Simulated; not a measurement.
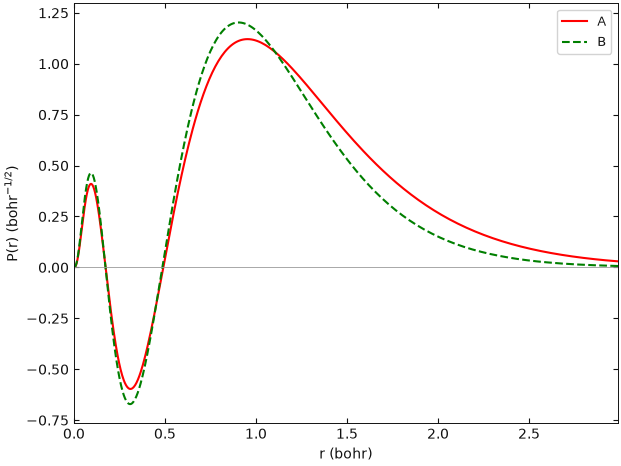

Two charge states of polonium were computed: Po¹⁴⁺ in [Kr] 4d10 4f14 5s1 5p6 5d3 (5d3/2: 3); Po⁸⁺ in [Kr] 4d10 4f14 5s2 5p5 5d9 (5p1/2: 1, 5p3/2: 4, 5d3/2: 4, 5d5/2: 5). The calculation used the in-house radial solver at this level: Dirac Kohn-Sham, BLYP, spin-unpolarised, spherical densities, finite nucleus.

The plot shows P(r) = r R(r) of the 5d3/2 orbital in both runs (large components where relativistic).

**Which curve belongs to which run?**

A is Po⁸⁺ in [Kr] 4d10 4f14 5s2 5p5 5d9 (5p1/2: 1, 5p3/2: 4, 5d3/2: 4, 5d5/2: 5) (⟨r⟩ = 1.07 bohr, eigenvalue −142.8 eV); B is Po¹⁴⁺ in [Kr] 4d10 4f14 5s1 5p6 5d3 (5d3/2: 3) (⟨r⟩ = 0.968 bohr, eigenvalue −271.6 eV). Fewer electrons screen less, so the orbital shrinks.

Timing: two timed runs behind this needed 0.12 s of wall time each, on one thread (processor not recorded).
